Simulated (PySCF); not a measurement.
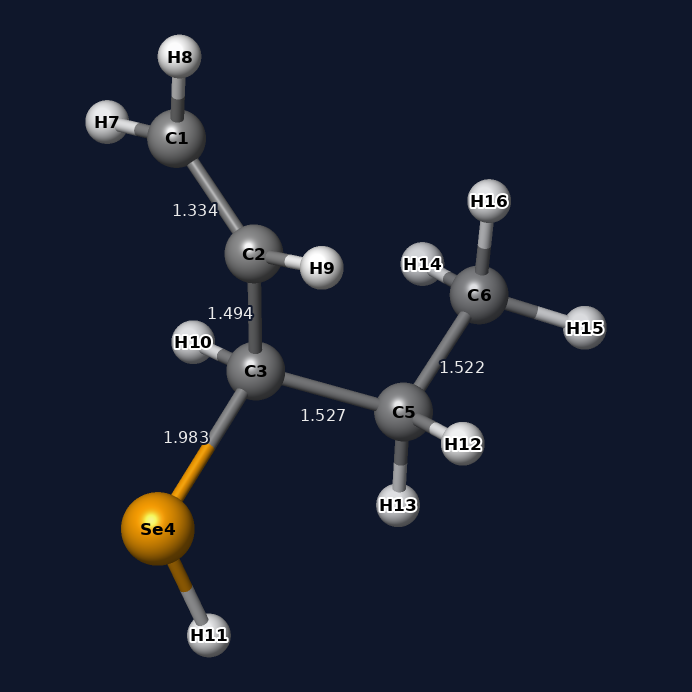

Bond lengths are marked in Å; every bond is drawn as one stick. Computed geometry: PBE0-D3(BJ)/def2-SVP optimisation. No frequency run is at hand to confirm it as a minimum.

> Assign a bond order to each marked bond.

C1–C2 double; C2–C3 single; C3–Se4 single; C3–C5 single; C5–C6 single.

> Write the SMILES.

C=C[C@H]([SeH])CC

Timing: the PBE0-D3(BJ)/def2-SVP geometry optimisation behind this (16 atoms in its input) took 1.8 min on one thread (processor not recorded).
